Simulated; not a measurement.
## SiSe2 monolayer (2H): optical mode 4 A2'' against strain, fitted and tested on a withheld row

System: SiSe2 monolayer (2H), 1 Si and 2 Se in the cell. From the study “SiSe2 monolayer (2H): modes against biaxial strain in the plane of the sheet”.

Method: DFT PBE, scalar-relativistic, plane waves, PAW; PAW set soft_1. Settings shared by all rows: cutoff 420 eV. These are harmonic frequencies at zero temperature: anharmonic shifts, linewidths and thermal expansion are left out. The starting cell was built on a prototype and not taken from a measurement. Only the zone centre was solved, so an instability at another wavevector cannot show here.

Optical modes are counted from below at rest and tracked from member to member by their patterns, and modes that stay within 0.3 cm⁻¹ of each other stand once; labels, where given, are those at rest; imaginary frequencies occur in the series; the cell is clamped and the atoms are relaxed; all runs use 15×15×1 k points and Methfessel-Paxton smearing of 0.2 eV.

Results; the value marked ? is withheld:

| strain (%) | optical mode 4 A2'' (cm⁻¹) |
| --- | --- |
| -3 | 329.28 |
| -2 | 343.07 |
| -1 | 352.03 |
| 0 | 355.86 |
| 1 | ? |
| 2 | 354.39 |
| 3 | 350.86 |
| 4 | 345.90 |
| 5 | 340.89 |

**Question.** What optical mode 4 A2'' should the row at strain = 1 % hold? Fit a suitable law to the other rows.

**Law.** A mode that keeps its pattern shifts smoothly with strain, linearly at first; a cubic holds the slope and its change. In symbols, ω = c0 + c1 x + c2 x² + c3 x³, x in %, with optical mode 4 A2'' in cm⁻¹.

**Fit.** Least squares on 8 rows gives c0 = 355.977, c1 = 2.2728, c2 = -1.7766 and c3 = 0.14408.

| strain (%) | computed | fit | computed − fit |
| --- | --- | --- | --- |
| -3 | 329.28 | 329.279 | 0.001 |
| -2 | 343.07 | 343.172 | -0.102 |
| -1 | 352.03 | 351.784 | 0.246 |
| 0 | 355.86 | 355.977 | -0.117 |
| 2 | 354.39 | 354.569 | -0.179 |
| 3 | 350.86 | 350.696 | 0.164 |
| 4 | 345.90 | 345.864 | 0.036 |
| 5 | 340.89 | 340.936 | -0.046 |

At zero strain the mode shifts by 2.27 cm⁻¹, or 0.638 %, for each percent of strain.

**Prediction.** At strain = 1 % the law predicts 356.617 cm⁻¹. The computed value is 356.20 cm⁻¹, 0.417 below the prediction (0.1 % of it). The row lies between fitted rows, so this is an interpolation. The miss is 3.1 times the rms residual of the fit, 0.136.

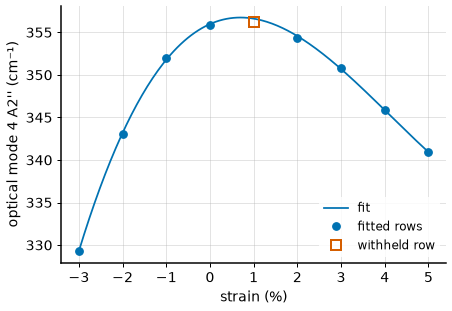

The rows, the fitted law and the withheld row.

Measured cost of this study's runs, whether or not they are used above (PBE, SiSe2, 3 atoms, cutoff 420 eV), all on 4 threads of Arm Neoverse V1, shared host:

| run | k-mesh | runs | wall time |
| --- | --- | --- | --- |
| cell relaxation | 6×6×1 | 1 | 10 s |
| cell relaxation | 15×15×1 | 2 | 21 to 27 s each |
| DFPT phonons | 15×15×1 | 9 | 79 s to 1.8 min each |
| relaxation of atoms | 15×15×1 | 8 | 15 to 19 s each |

[Hosts, paths, dates, database ids (printed as entryN), source tags and the programs' standing remarks are cut or masked in the printed files.]
